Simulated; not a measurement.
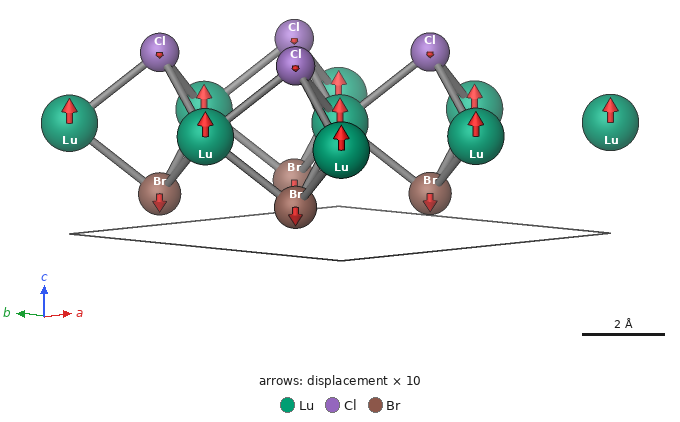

A relaxation of a slab of composition LuBrCl (coarse preliminary run). The starting structure is drawn; red arrows show the displacements (the part carried along by the change of the cell is left out), magnified 10 times.

The picture is a ball-and-stick view of the 2 × 2 repeat of the cell, outlined in the plane, without the vacuum, seen from a free direction.

Theory: DFT PBE+D3(BJ), scalar-relativistic, plane waves, PAW. (plane-wave cutoff 420 eV; k-point mesh 6 × 6 × 1; occupations gaussian; smearing width 0.1 eV; collinear spin; cell and atoms relaxed; force threshold 0.05 eV/Å; at most 80 steps)

> Describe the change and its energy.

Over 4 accepted moves (5 points after the start) the energy falls by 0.180 eV per cell of the calculation. The largest force component goes from 1 to 0.0029 eV/Å. At 1 point the geometry stayed and the basis and grid were re-selected for the new cell (energy shift of 0.9 meV per cell of the calculation at most each time). The atom that moves furthest relative to the cell and the layer's centre is the Lu atom (0.064 Å along the normal (+c)). By element the largest moves are Lu 0.064 Å, Br 0.048 Å, Cl 0.016 Å. In the plane the drawn cell goes a 7.690 → 7.316 Å (−4.9 %), b 7.690 → 7.316 Å (−4.9 %). Among the contacts that change: Cl–Lu 2.838 → 2.703 Å, Br–Lu 2.838 → 2.828 Å. Among the angles between lasting bonds that change: Lu–Br–Lu 85.3° → 80.6°, Br–Lu–Br 85.3° → 80.6°, Cl–Lu–Br 77.1° → 80.3°. Cost: 26 s on 4 threads of Intel(R) Xeon(R) Platinum 8488C (Sapphire Rapids), with other jobs on the host, peak memory 0.82 GiB.
